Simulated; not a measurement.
# NiRu2: a trial structure relaxed, part 2 of 3

Where does NiRu2 go from the start given, cubic Laves (C15) type (Fd-3m, No. 227)?

DFT PBE, scalar-relativistic, plane waves, PAW. Earlier steps stand in the parts before.

### 3 Rough relaxation on the coarse mesh

The input, input.yaml:

```yaml
crystal:
  lattice:
    - [0.0, 3.3011051372, 3.3011051372]
    - [3.3011051372, 0.0, 3.3011051372]
    - [3.3011051372, 3.3011051372, 0.0]
  atoms:
    - { symbol: Ni, position: [0.0, 0.0, 0.0], spin: 0.38 }
    - { symbol: Ni, position: [0.25, 0.25, 0.25], spin: 0.38 }
    - { symbol: Ru, position: [0.625, 0.625, 0.625], spin: 0.31 }
    - { symbol: Ru, position: [0.125, 0.625, 0.625], spin: 0.31 }
    - { symbol: Ru, position: [0.625, 0.625, 0.125], spin: 0.31 }
    - { symbol: Ru, position: [0.625, 0.125, 0.625], spin: 0.31 }
basis:
  ecutwfc: 420
kpoints:
  mp_grid: { grid: [4, 4, 4] }
hamiltonian:
  xc: pbe
scf:
  occupations: { method: gaussian, width: 0.1 }
  lower_state_search: "off"
output:
  forces: true
  stress: true
  eigenvalues: true
  populations: true
magnetization:
  spin_polarized: true
relax:
  adjacent_minimum: "off"
  f_tol: 0.04
  max_steps: 70
  cell: { stress_tol: 0.4 }
```

On the command line:

```console
$ dft run input.yaml --threads 1 --pin off --max-ram 2560MiB --backend cpu --events-out ev --progress --plain --runs-dir out
```

Standard output:

```text
Warning: RAYON_NUM_THREADS=1 ignored (pool sized by the plan → 1); use --threads N
Engine: dft, x86_64-unknown-linux-gnu
Pseudopotentials: kind: paw
Pseudopotential: Ni, paw, valence charge 18, recommended cutoff 420 eV (normal), Ni.paw
Pseudopotential: Ru, paw, valence charge 16, recommended cutoff 420 eV (normal), Ru.paw
Functional definition: PBE
  parameter kappa = 0.804
  parameter beta = 0.06672455060314922
  exchange = pbe_x(kappa = kappa, mu = beta*pi^2/3)
  correlation = pbe_c(beta = beta)
Crystal: 6 atoms, lattice volume = 71.946 Å³
Basis set: ecut = 420 eV, 1411 PW (Γ), exchange–correlation on 64×64×64 points (8 copies of the dense FFT grid, shifted against one another)
Bands: 62, of which v1, the nominal top of the filled ones, is band 50 counted from 1 (49 counted from 0)
Symmetry: 48 space group operations
Space group: Fd-3m (ITA 227), of the structure as read, at distance tolerance 4.2e-5 Å
Magnetic group: BNS 227.128 (UNI 1630), of the structure as read, at distance tolerance 4.2e-5 Å
k-points: 8 of 64
Non-local potential: Ni, projectors of the file, l = 0: 3, l = 1: 2, l = 2: 3, l = 3: 1
Non-local potential: Ru, projectors of the file, l = 0: 3, l = 1: 2, l = 2: 2, l = 3: 1
PAW form: soft (Blöchl's): semilocal exchange-correlation on the pseudo side does not see the compensation charge
PAW one-centre angular grid: Ni, 590 points (default); XC on 64 Gauss nodes
PAW one-centre angular grid: Ru, 590 points (default); XC on 64 Gauss nodes
Initial density: superposition of atomic densities (chi_scale 0.1, normalization cell)
Starting moments: Σ|m| = 2 μB on 6 of 6 sites
Initial wavefunctions: pseudopotential atomic-orbital guess
Functional: x = pbe(κ = 0.804, μ = 0.2195149727645171), c = pbe(β = 0.06672455060314922)
SCF iter   1: F=—  HF=-35192.936769 eV  |F-HF|=—  |Δ(HF+E_count)|=         —  Δρ=1.40e-1 (↑1.11e-1 ↓1.40e-1)  dr2=4.95e1  dr2_m=3.66e-1  M=0.919 μB ∫|m|=0.934 μB  β_m=0.30  ethr=3.10e-3  ⟨swp⟩=5.2  Hψ=3240  notcnv=0  defer=14
preconditioner: auto → Kerker (q_TF=auto, 2.882 Å⁻¹)  [metal: Δε(μ)=0.062 eV  Ē_g=7.675 eV  σ=0.100 eV  W_gap=0.33  n_scr=26 (ndim 8)  ℏωp=31.6 eV  f_vac=0.000  D(μ)=5.78/eV (n_scr^D=64)]
spin=Collinear: Kerker preconditioning applied to the charge; magnetization (m = ρ↑ − ρ↓) channel mixes plain (no charge-response kernel on spin).
SCF iter   2: F=—  HF=-35189.066893 eV  |F-HF|=—  |Δ(HF+E_count)|=    3.87e0  Δρ=1.00e-1 (↑7.86e-2 ↓1.00e-1)  dr2=1.36e1  dr2_m=1.13e-1  M=1.628 μB ∫|m|=1.638 μB  β_m=0.30  ethr=3.10e-3  ⟨swp⟩=3.7  Hψ=2168  notcnv=0  defer=84
SCF iter   3: F=—  HF=-35188.193727 eV  |F-HF|=—  |Δ(HF+E_count)|=   8.73e-1  Δρ=6.22e-2 (↑5.02e-2 ↓6.22e-2)  dr2=1.05e1  dr2_m=1.75e-1  M=0.656 μB ∫|m|=0.696 μB  β_m=0.30  ethr=3.10e-3  ⟨swp⟩=2.4  Hψ=2008  notcnv=0  defer=51
SCF iter   4: F=—  HF=-35187.633450 eV  |F-HF|=—  |Δ(HF+E_count)|=   5.60e-1  Δρ=8.25e-2 (↑5.40e-2 ↓8.25e-2)  dr2=1.21e1  dr2_m=1.58e-1  M=1.576 μB ∫|m|=1.596 μB  β_m=0.30  ethr=3.10e-3  ⟨swp⟩=2.2  Hψ=1694  notcnv=0  defer=69
SCF iter   5: F=—  HF=-35187.326512 eV  |F-HF|=—  |Δ(HF+E_count)|=   3.07e-1  Δρ=3.29e-2 (↑1.93e-2 ↓3.29e-2)  dr2=1.86e0  dr2_m=5.42e-2  M=0.955 μB ∫|m|=1.000 μB  β_m=0.30  ethr=3.10e-3  ⟨swp⟩=2.0  Hψ=1345  notcnv=0  defer=54
SCF iter   6: F=—  HF=-35187.237726 eV  |F-HF|=—  |Δ(HF+E_count)|=   8.88e-2  Δρ=4.15e-3 (↑3.45e-3 ↓4.15e-3)  dr2=1.72e-2  dr2_m=4.67e-3  M=1.194 μB ∫|m|=1.231 μB  β_m=1.00  ethr=1.86e-3  ⟨swp⟩=1.9  Hψ=1080  notcnv=0  defer=53
SCF iter   7: F=—  HF=-35187.239605 eV  |F-HF|=—  |Δ(HF+E_count)|=   1.88e-3  Δρ=1.79e-3 (↑1.79e-3 ↓1.48e-3)  dr2=1.03e-3  dr2_m=1.42e-3  M=1.252 μB ∫|m|=1.299 μB  β_m=1.00  ethr=1.72e-5  ⟨swp⟩=1.7  Hψ=1296  notcnv=0  defer=53
SCF iter   8: F=—  HF=-35187.242804 eV  |F-HF|=—  |Δ(HF+E_count)|=   3.20e-3  Δρ=3.71e-3 (↑3.10e-3 ↓3.71e-3)  dr2=3.28e-2  dr2_m=1.63e-4  M=1.271 μB ∫|m|=1.321 μB  β_m=0.30  ethr=1.03e-6  ⟨swp⟩=2.0  Hψ=1727  notcnv=0  defer=53
SCF iter   9: F=—  HF=-35187.242404 eV  |F-HF|=—  |Δ(HF+E_count)|=   4.00e-4  Δρ=1.96e-3 (↑1.96e-3 ↓1.03e-3)  dr2=4.32e-3  dr2_m=6.51e-4  M=1.310 μB ∫|m|=1.359 μB  β_m=1.00  ethr=1.03e-6  ⟨swp⟩=2.0  Hψ=1241  notcnv=0  defer=53
SCF iter  10: F=—  HF=-35187.242623 eV  |F-HF|=—  |Δ(HF+E_count)|=   2.19e-4  Δρ=1.21e-3 (↑1.21e-3 ↓9.79e-4)  dr2=9.04e-5  dr2_m=7.76e-4  M=1.362 μB ∫|m|=1.412 μB  β_m=1.00  ethr=1.03e-6  ⟨swp⟩=1.4  Hψ=945  notcnv=0  defer=53
SCF iter  11: F=—  HF=-35187.242926 eV  |F-HF|=—  |Δ(HF+E_count)|=   3.03e-4  Δρ=1.05e-3 (↑8.02e-4 ↓1.05e-3)  dr2=7.98e-5  dr2_m=5.55e-4  M=1.406 μB ∫|m|=1.457 μB  β_m=1.00  ethr=9.04e-8  ⟨swp⟩=2.0  Hψ=1704  notcnv=0  defer=53
SCF iter  12: F=—  HF=-35187.243284 eV  |F-HF|=—  |Δ(HF+E_count)|=   3.59e-4  Δρ=9.50e-4 (↑6.76e-4 ↓9.50e-4)  dr2=1.02e-4  dr2_m=4.23e-4  M=1.445 μB ∫|m|=1.497 μB  β_m=1.00  ethr=7.98e-8  ⟨swp⟩=2.1  Hψ=1307  notcnv=0  defer=53
SCF iter  13: F=—  HF=-35187.243683 eV  |F-HF|=—  |Δ(HF+E_count)|=   3.98e-4  Δρ=9.99e-4 (↑6.11e-4 ↓9.99e-4)  dr2=2.18e-4  dr2_m=4.00e-4  M=1.482 μB ∫|m|=1.535 μB  β_m=1.00  ethr=7.98e-8  ⟨swp⟩=2.0  Hψ=1224  notcnv=0  defer=53
SCF iter  14: F=—  HF=-35187.244056 eV  |F-HF|=—  |Δ(HF+E_count)|=   3.74e-4  Δρ=9.72e-4 (↑5.65e-4 ↓9.72e-4)  dr2=2.68e-4  dr2_m=3.58e-4  M=1.516 μB ∫|m|=1.570 μB  β_m=1.00  ethr=7.98e-8  ⟨swp⟩=2.0  Hψ=1227  notcnv=0  defer=53
SCF iter  15: F=—  HF=-35187.244462 eV  |F-HF|=—  |Δ(HF+E_count)|=   4.05e-4  Δρ=1.37e-3 (↑5.22e-4 ↓1.37e-3)  dr2=1.23e-3  dr2_m=4.29e-4  M=1.551 μB ∫|m|=1.607 μB  β_m=1.00  ethr=7.98e-8  ⟨swp⟩=2.0  Hψ=1191  notcnv=0  defer=53
SCF iter  16: F=—  HF=-35187.244783 eV  |F-HF|=—  |Δ(HF+E_count)|=   3.21e-4  Δρ=1.48e-3 (↑5.50e-4 ↓1.48e-3)  dr2=1.96e-3  dr2_m=3.76e-4  M=1.585 μB ∫|m|=1.642 μB  β_m=0.30  ethr=7.98e-8  ⟨swp⟩=2.0  Hψ=1173  notcnv=0  defer=53
Mixer restart at iter 16: flushing history
spin-set hold released at iteration 16 (site moments' squared step at or under half its running peak, from the soft ceiling on): the magnetisation degrees of freedom join the quasi-Newton model from the next iteration; the mixer history was flushed
SCF iter  17: F=—  HF=-35187.245492 eV  |F-HF|=—  |Δ(HF+E_count)|=   7.10e-4  Δρ=1.46e-3 (↑1.46e-3 ↓8.11e-4)  dr2=2.39e-3  dr2_m=1.91e-4  M=1.588 μB ∫|m|=1.646 μB  β_m=0.33  ethr=7.98e-8  ⟨swp⟩=2.6  Hψ=1764  notcnv=0  defer=53
SCF iter  18: F=—  HF=-35187.246000 eV  |F-HF|=—  |Δ(HF+E_count)|=   5.08e-4  Δρ=2.89e-3 (↑8.50e-4 ↓2.89e-3)  dr2=6.31e-3  dr2_m=1.44e-3  M=1.627 μB ∫|m|=1.685 μB  β_m=0.04  ethr=7.98e-8  ⟨swp⟩=2.9  Hψ=1831  notcnv=0  defer=53  recentre
SCF iter  19: F=—  HF=-35187.245538 eV  |F-HF|=—  |Δ(HF+E_count)|=   4.62e-4  Δρ=9.71e-4 (↑9.71e-4 ↓7.93e-4)  dr2=3.89e-5  dr2_m=4.94e-4  M=1.605 μB ∫|m|=1.664 μB  β_m=0.04  ethr=7.98e-8  ⟨swp⟩=2.1  Hψ=1742  notcnv=0  defer=53
SCF iter  20: F=—  HF=-35187.245449 eV  |F-HF|=—  |Δ(HF+E_count)|=   8.99e-5  Δρ=6.58e-4 (↑6.58e-4 ↓5.13e-4)  dr2=4.95e-5  dr2_m=1.98e-4  M=1.623 μB ∫|m|=1.682 μB  β_m=0.03  ethr=3.89e-8  ⟨swp⟩=2.3  Hψ=1547  notcnv=0  defer=53
SCF iter  21: F=—  HF=-35187.245957 eV  |F-HF|=—  |Δ(HF+E_count)|=   5.09e-4  Δρ=9.75e-4 (↑6.24e-4 ↓9.75e-4)  dr2=3.40e-4  dr2_m=3.51e-4  M=1.644 μB ∫|m|=1.705 μB  β_m=0.04  ethr=3.89e-8  ⟨swp⟩=2.0  Hψ=1728  notcnv=0  defer=53
SCF iter  22: F=—  HF=-35187.246603 eV  |F-HF|=—  |Δ(HF+E_count)|=   6.46e-4  Δρ=5.41e-4 (↑5.14e-4 ↓5.41e-4)  dr2=6.38e-5  dr2_m=1.46e-4  M=1.713 μB ∫|m|=1.777 μB  β_m=0.12  ethr=3.89e-8  ⟨swp⟩=2.4  Hψ=1796  notcnv=0  defer=53
SCF iter  23: F=—  HF=-35187.247562 eV  |F-HF|=—  |Δ(HF+E_count)|=   9.59e-4  Δρ=3.70e-4 (↑3.70e-4 ↓2.46e-4)  dr2=2.98e-5  dr2_m=5.56e-5  M=1.972 μB ∫|m|=2.051 μB  β_m=0.28  ethr=3.89e-8  ⟨swp⟩=3.1  Hψ=2318  notcnv=0  defer=53
SCF iter  24: F=—  HF=-35187.247595 eV  |F-HF|=—  |Δ(HF+E_count)|=   3.27e-5  Δρ=1.84e-4 (↑1.83e-4 ↓1.84e-4)  dr2=4.45e-6  dr2_m=1.83e-5  M=1.942 μB ∫|m|=2.020 μB  β_m=0.64  ethr=2.98e-8  ⟨swp⟩=2.0  Hψ=1449  notcnv=0  defer=53
SCF iter  25: F=—  HF=-35187.247617 eV  |F-HF|=—  |Δ(HF+E_count)|=   2.27e-5  Δρ=2.59e-4 (↑9.50e-5 ↓2.59e-4)  dr2=2.57e-5  dr2_m=1.71e-5  M=1.970 μB ∫|m|=2.049 μB  β_m=0.80  ethr=4.45e-9  ⟨swp⟩=2.8  Hψ=1852  notcnv=0  defer=53
SCF iter  26: F=—  HF=-35187.247626 eV  |F-HF|=—  |Δ(HF+E_count)|=   9.18e-6  Δρ=3.43e-5 (↑3.43e-5 ↓3.38e-5)  dr2=2.58e-6  dr2_m=4.61e-8  M=1.964 μB ∫|m|=2.043 μB  β_m=0.80  ethr=4.45e-9  ⟨swp⟩=2.1  Hψ=1686  notcnv=0  defer=53
SCF iter  27: F=—  HF=-35187.247627 eV  |F-HF|=—  |Δ(HF+E_count)|=   7.78e-8  Δρ=3.11e-5 (↑2.08e-5 ↓3.11e-5)  dr2=1.68e-6  dr2_m=2.71e-8  M=1.969 μB ∫|m|=2.048 μB  β_m=0.84  ethr=2.58e-9  ⟨swp⟩=1.5  Hψ=1084  notcnv=0  defer=53
SCF iter  28: F=—  HF=-35187.247627 eV  |F-HF|=—  |Δ(HF+E_count)|=   5.29e-8  Δρ=1.36e-5 (↑8.91e-6 ↓1.36e-5)  dr2=3.37e-7  dr2_m=5.12e-9  M=1.968 μB ∫|m|=2.047 μB  β_m=0.92  ethr=1.68e-9  ⟨swp⟩=1.0  Hψ=932  notcnv=0  defer=53
iter 29 did not close the SCF: its close was put off until two iterations running show no level that it waits for move by more than its bar (scf_convergence_deferred on its scf_iter line)
SCF iter  29: F=-35187.247626 eV  HF=-35187.247627 eV  |F-HF|=2.92e-8  |Δ(HF+E_count)|=   1.21e-8  Δρ=3.66e-6 (↑3.33e-6 ↓3.66e-6)  dr2=2.97e-8  dr2_m=9.57e-11  M=1.968 μB ∫|m|=2.047 μB  β_m=0.71  ethr=1.00e-10  ⟨swp⟩=8.8  Hψ=3513  notcnv=0
iter 30 did not close the SCF: its close was put off until two iterations running show no level that it waits for move by more than its bar (scf_convergence_deferred on its scf_iter line)
SCF iter  30: F=-35187.247626 eV  HF=-35187.247626 eV  |F-HF|=3.27e-10  |Δ(HF+E_count)|=   1.30e-9  Δρ=4.20e-7 (↑3.37e-7 ↓4.20e-7)  dr2=3.12e-10  dr2_m=8.10e-12  M=1.968 μB ∫|m|=2.047 μB  β_m=0.86  ethr=2.97e-11  ⟨swp⟩=1.8  Hψ=2160  notcnv=0
SCF iter  31: F=-35187.247626 eV  HF=-35187.247626 eV  |F-HF|=0.00e0  |Δ(HF+E_count)|=  1.46e-11  Δρ=2.68e-8 (↑2.68e-8 ↓1.98e-8)  dr2=8.62e-13  dr2_m=6.97e-14  M=1.968 μB ∫|m|=2.047 μB  ethr=1.00e-12  ⟨swp⟩=1.0  Hψ=1991  notcnv=0
SCF 1 converged in 31 iterations: F = -35187.247626 eV  dr2 = 8.62e-13
relax step   1: F+E_penalty+E_count = -35187.24762650 eV  Δ(F+E_penalty+E_count) = +0.000e0 eV  max|allowed force component| = 2.313e-17 eV/Å  Δτ_max = 0.0000 Å  P = +63.745 GPa  Ω = 71.946 Å³  (31 SCF iters, dr2 threshold 1.00e-7 eV, accepted)
[... from here on, the SCF cycles and remarks between the steps are left out ...]
relax step   2: F+E_penalty+E_count = -35189.67162934 eV  Δ(F+E_penalty+E_count) = -2.424e0 eV  max|allowed force component| = 3.624e-17 eV/Å  Δτ_max = 0.0000 Å  P = +12.654 GPa  Ω = 82.990 Å³  energy of the carried Pulay correction = -6.702e-3 eV  (18 SCF iters, dr2 threshold 6.00e-7 eV, accepted)
relax step   3: F+E_penalty+E_count = -35189.82706682 eV  Δ(F+E_penalty+E_count) = -1.554e-1 eV  max|allowed force component| = 1.619e-17 eV/Å  Δτ_max = 0.0000 Å  P = +3.062 GPa  Ω = 86.264 Å³  energy of the carried Pulay correction = -8.511e-3 eV  (11 SCF iters, dr2 threshold 6.00e-7 eV, accepted)
relax step   4: F+E_penalty+E_count = -35189.83776087 eV  Δ(F+E_penalty+E_count) = -1.069e-2 eV  max|allowed force component| = 4.048e-17 eV/Å  Δτ_max = 0.0000 Å  P = +0.255 GPa  Ω = 87.365 Å³  energy of the carried Pulay correction = -9.103e-3 eV  (9 SCF iters, dr2 threshold 6.00e-7 eV, accepted)
relax step   5: F+E_penalty+E_count = -35189.85390208 eV  Δ(F+E_penalty+E_count) = -1.614e-2 eV  max|allowed force component| = 3.354e-17 eV/Å  Δτ_max = 0.0000 Å  P = +0.679 GPa  Ω = 87.365 Å³  stress off target by 6.79e-1 GPa  SCF on the basis re-selected at this cell (its energy is not comparable with the rows above)  (8 SCF iters)
relax step   6: F+E_penalty+E_count = -35189.85438334 eV  Δ(F+E_penalty+E_count) = -4.813e-4 eV  max|allowed force component| = 1.966e-17 eV/Å  Δτ_max = 0.0000 Å  P = +0.036 GPa  Ω = 87.641 Å³  energy of the carried Pulay correction = -1.322e-4 eV  (7 SCF iters, dr2 threshold 6.00e-7 eV, accepted)
relax step   7: F+E_penalty+E_count = -35189.85463574 eV  Δ(F+E_penalty+E_count) = -2.524e-4 eV  max|allowed force component| = 1.735e-17 eV/Å  Δτ_max = 0.0000 Å  P = +0.026 GPa  Ω = 87.641 Å³  stress off target by 2.62e-2 GPa  SCF on the basis re-selected at this cell (its energy is not comparable with the rows above)  (6 SCF iters)
basis re-selected at this cell: Δ(F+E_penalty+E_count) = -2.524e-4 eV, ΔP = -0.010 GPa vs the last step (what re-selecting the basis moved, of the pressure what is left beyond the Pulay correction that the steps carried, after the strain that the cell walked since its last selection, with what the two solves' SCF thresholds leave and, on support functions, any second-order correction that the steps lacked; it is no measure of the basis error at this ecutwfc). This SCF's stress stands 2.62e-2 GPa from its target on what of the cell is left free (relax.cell.stress_tol is 4.00e-1 GPa) and its largest allowed force component is 1.73e-17 eV/Å (relax.f_tol is 4.00e-2 eV/Å): within both
SCF converged after 6 iterations
Magnetization: 4.3747 μB (52.1874 up, 47.8126 down)
Absolute magnetization: 4.5995 μB (∫|ρ↑−ρ↓|, with the PAW one-centre terms)
Spin contamination: 0.0324 ħ² per cell (⟨S²⟩ above its minimum at these occupations)
Per-site moments (μB) at R_I (Å): [(0.7020629064346536, 1.205828676773914), (0.7020629064346535, 1.2058286767739141), (0.7033266978152031, 1.0283341507613453), (0.7033266978152023, 1.0283341507613453), (0.7033266978152031, 1.0283341507613453), (0.7033266978152031, 1.0283341507613453)]
Free energy (F): -35189.854636 eV
Harris-Foulkes:  -35189.854636 eV  (|F-HF|=2.31e-9)
Internal energy: -35189.826385 eV  (E = F + TS)
E sigma→0 (E₀):  -35189.840510 eV
Entropy (-TS):   -0.028251 eV (-4.708 meV/atom)
Fermi energy:    18.646795 eV
--- Per-component energies (eV) ---
  E_band       = -1061.431569
  E_kinetic    = 2619.208948
  E_local      = -13425.888744  (includes V_loc(G=0)·N_el)
  E_nonlocal   = 2661.540062
  E_hartree    = 5104.412023
  E_xc         = -925.754357
  E_vxc        = -1167.294052  (∫ρ·V_xc dr)
  E_paw        = -17114.313549  (= ΣΔE_a)
  E_vpaw       = -1957.825794  (= ΣTr[D̂ρ^β])
  E_aug_tail   = 0.000150  (compensation charges beyond the density's cutoff)
  E_ewald      = -14109.030918
  E_smearing   = -0.028251  (= −TS)
  E_closure    = 0.000000  (closes the sum)
  Σ components = -35189.854636   (vs F -35189.854636, Δ=0.00e0)
--- Forces (eV/Å), atoms counted from 1 ---
  atom   1  Ni    -0.00000000    -0.00000000    -0.00000000
  atom   2  Ni     0.00000000    -0.00000000     0.00000000
  atom   3  Ru    -0.00000000    -0.00000000    -0.00000000
  atom   4  Ru     0.00000000    -0.00000000    -0.00000000
  atom   5  Ru     0.00000000    -0.00000000    -0.00000000
  atom   6  Ru    -0.00000000     0.00000000    -0.00000000
  max |Σ_I F_I| component: 1.39e-17 eV/Å
--- Stress (GPa, compression-positive) ---
        0.026225       0.000000       0.000000
        0.000000       0.026225       0.000000
        0.000000       0.000000       0.026225
  P = ⅓ Tr σ = 0.0262 GPa (0.262 kbar)
--- Band table (eV; the first three rows and the last of 16) ---
  k-point 0 ↑: bands = ["-84.7077", "-84.7067", "-54.8038", "-54.5231", "-54.5231", "-54.5231", "-45.0967", "-45.0967", "-45.0967", "-45.0914", "-45.0914", "-45.0914", "-25.9365", "-25.0665", "-25.0665", "-25.0665", "-24.7918", "-24.7918", "-24.2006", "-24.2006", "-24.2006", "-24.0976", "-24.0976", "-24.0976", "10.5446", "11.3871", "12.8272", "12.8272", "12.8272", "14.1171", "14.1171", "14.1323", "14.1323", "14.1323", "16.3450", "16.3450", "16.8113", "16.8113", "16.8113", "16.8174", "16.8174", "16.8174", "16.9091", "16.9091", "18.2718", "18.2718", "18.2718", "18.7777", "18.7777", "18.7777", "18.8871", "18.8871", "21.0218", "21.4903", "21.4903", "21.4903", "21.6079", "21.6079", "21.6079", "24.5145", "25.7279", "25.7279"]
[... 3 lines left out ...]
--- Relaxed structure (5 steps of the walk, 5 accepted, 2 SCFs on fresh bases) ---
  F+E_penalty+E_count = -35189.85463574 eV   max|allowed force component| = 1.735e-17 eV/Å   (the final SCF, on the basis selected at the relaxed cell)
  cell:  # Å, volume = 87.6407 Å³
    - [-1.1719355680313895e-33, 3.5255372185651246, 3.5255372185651237]
    - [3.5255372185651246, -6.114446434820668e-34, 3.5255372185651237]
    - [3.5255372185651246, 3.5255372185651246, -1.0190744065791178e-33]
  atoms:
    - { symbol: Ni, position: [-1.1089042662877093e-33, 1.3631122047528664e-33, 2.1587195571387784e-34] }
    - { symbol: Ni, position: [0.25000000000000006, 0.25000000000000006, 0.24999999999999994] }
    - { symbol: Ru, position: [0.625, 0.625, 0.6249999999999998] }
    - { symbol: Ru, position: [0.12500000000000017, 0.625, 0.6249999999999998] }
    - { symbol: Ru, position: [0.625, 0.625, 0.125] }
    - { symbol: Ru, position: [0.625, 0.12500000000000017, 0.6249999999999998] }
--- Löwdin populations: 6 sites ---
  site symbol       q [e]    m [muB]
     0     Ni     17.5129     0.6690
     1     Ni     17.5129     0.6690
     2     Ru     16.0764     0.7801
     3     Ru     16.0764     0.7801
     4     Ru     16.0764     0.7801
     5     Ru     16.0764     0.7801
  spilling = 0.006685 (of n_electrons = 100.000000)
```

Wall time 26 s (1 thread of Intel Xeon 6975P-C (Granite Rapids), shared host); peak memory 0.46 GiB.

The steps of the relaxation:

| step | energy from step 1 (eV/cell) | largest force component (eV/Å) | pressure (GPa) | volume (Å³) |
| --- | --- | --- | --- | --- |
| 1 | 0.0000 | 0.0000 | 63.74 | 71.95 |
| 2 | -2.4240 | 0.0000 | 12.65 | 82.99 |
| 3 | -2.5794 | 0.0000 | 3.06 | 86.26 |
| 4 | -2.5901 | 0.0000 | 0.26 | 87.36 |
| 5 | -2.6063 | 0.0000 | 0.68 | 87.36 |
| 6 | -2.6068 | 0.0000 | 0.04 | 87.64 |
| 7 | -2.6070 | 0.0000 | 0.03 | 87.64 |

Step 1 is the start. Steps 5, 7 each repeat the geometry before them on a plane-wave basis chosen anew, so the energy can jump there without any move.

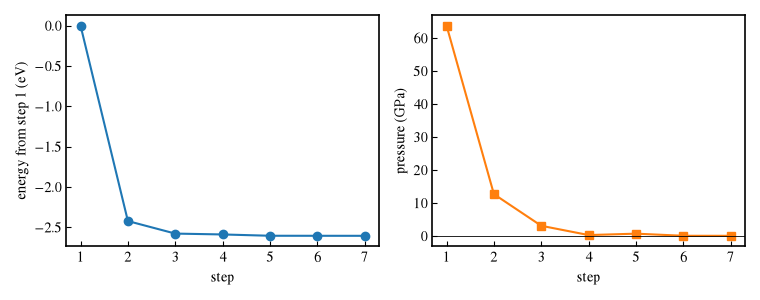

Energy and pressure along the relaxation.

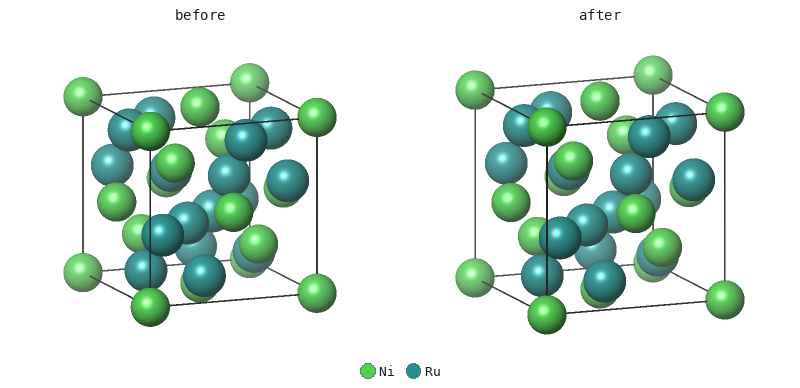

The structure before (left) and after (right) the relaxation, drawn at the same scale.

Lengths and angles in the start's conventional setting:

|  | before | after | change |
| --- | --- | --- | --- |
| a (Å) | 6.602 | 7.051 | +6.8 % |
| b (Å) | 6.602 | 7.051 | +6.8 % |
| c (Å) | 6.602 | 7.051 | +6.8 % |
| volume (Å³/atom) | 11.99 | 14.61 | +21.8 % |
| shortest distance (Å) | 2.334 | 2.493 | +6.8 % |
| space group (0.01 Å) | Fd-3m | Fd-3m | same |

The run keeps the 48 symmetry operations of the start, so it could not have lowered the symmetry.

Site by site:

| atom | moment in the atom's sphere (μB) | Löwdin electrons |
| --- | --- | --- |
| Ni1 | 0.70 | 17.51 |
| Ni2 | 0.70 | 17.51 |
| Ru3 | 0.70 | 16.08 |
| Ru4 | 0.70 | 16.08 |
| Ru5 | 0.70 | 16.08 |
| Ru6 | 0.70 | 16.08 |

The Löwdin counts miss 0.67 of the 100 electrons, which the atomic orbitals do not span, so they are no charges.

(Part 2 of 3 ends here.)
